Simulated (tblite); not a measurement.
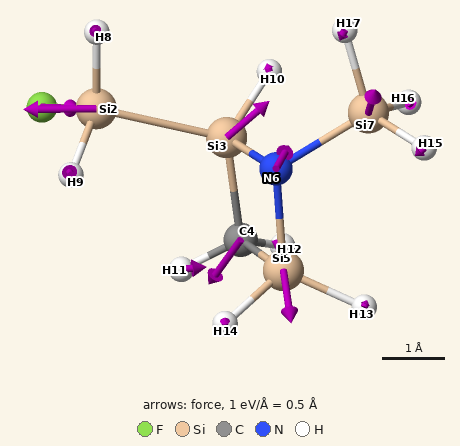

Starting geometry of CH₁₀FNSi₄ (charge +1, multiplicity 2) with the computed forces as purple arrows. The picture is a ball-and-stick view, seen at a tilt.

These are results of GFN2-xTB geometry optimisation, gas phase in tblite 0.8.0, not measurements. 

> Is this structure relaxed? If not, where do the atoms go?

It isn't relaxed: the largest force vector, on a Si atom, is 2.40 eV/Å. The final displacements have little in common with the starting forces (cosine between the two patterns 0.17). The largest moves after the best rigid fit, 0.96 Å, are those of H atoms. Largest moves by element: H 0.96 Å, N 0.74 Å, Si 0.45 Å, F 0.45 Å, C 0.39 Å. Near-neighbour distances that change, for instance: Si–Si 2.898 → 3.203 Å, Si–Si 2.250 → 2.416 Å, C–Si 1.841 → 1.914 Å, F–Si 1.661 → 1.594 Å. Among the angles between lasting bonds that change: Si–N–Si 108.6° → 132.7°, C–Si–H 115.4° → 128.5°, H–Si–H 107.8° → 120.4°. After 105 geometry steps the energy has fallen by 1.286 eV.

Timing: the GFN2-xTB geometry optimisation behind this (17 atoms in its input) needed 2 s of wall time on one thread of Arm Neoverse N1, with a peak memory of 0.18 GiB. The host was shared with other jobs, which can slow a run.
